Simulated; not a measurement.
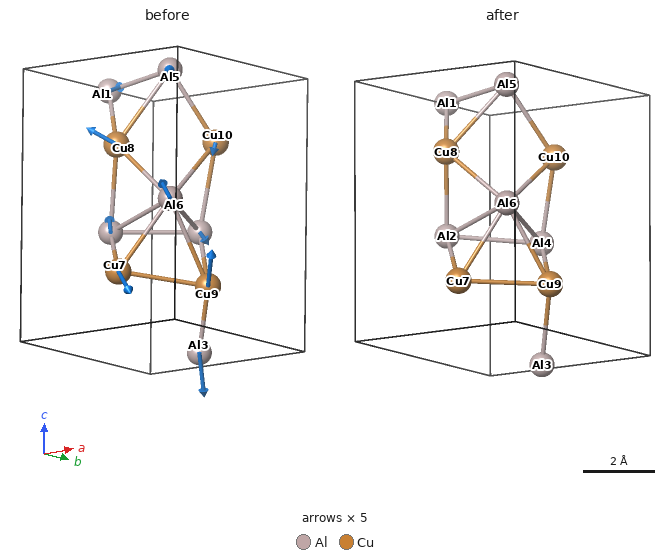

The structure of crystalline Al3Cu2 (a generated structure, set up in P1) (coarse preliminary run) before (left) and after (right) a relaxation, at one scale. The blue arrows give the displacements (the part carried along by the change of the cell is left out), magnified 5 times.

The picture is a ball-and-stick view of the cell of the calculation, reduced to other axes, seen from a free direction. Lengths and directions refer to the drawn axes.

These are results of DFT PBE, scalar-relativistic, plane waves, PAW, not measurements. (plane-wave cutoff 420 eV; k-point mesh 6 × 6 × 4; occupations gaussian; smearing width 0.2 eV; no spin polarisation; cell and atoms relaxed; force threshold 0.025 eV/Å; at most 60 steps)

### Summarise the run.

The run was cut off at its time limit before the relaxation converged, so the last structure is only a point on the way. The largest move relative to the cell is that of Al3, 0.28 Å along [−2 3 −2]. By element the largest moves are Al 0.28 Å, Cu 0.26 Å. The drawn cell changes as follows: a 4.677 → 4.831 Å (+3.3 %), b 4.735 → 4.876 Å (+3.0 %), c 8.105 → 7.752 Å (−4.4 %), α 89.2° → 90.0°, β 88.3° → 90.0°, γ 60.9° → 59.8°; the volume changes by +0.7 %. Some distances before and after: Al3–Cu9 2.052 → 2.535 Å, Al3–Cu8 3.044 → 2.584 Å, Al3–Al5 2.429 → 2.861 Å, Al2–Cu7 2.131 → 2.540 Å. The space group stays P1 (No. 1). The energy falls by 197 meV per atom in 2 geometry steps. The largest force component goes from 4 to 0.13 eV/Å. The pressure goes from 5.78 to −0.56 GPa. The run took 4.4 min on 1 thread of Arm Neoverse V2, on a shared host, peak memory 0.7 GiB.
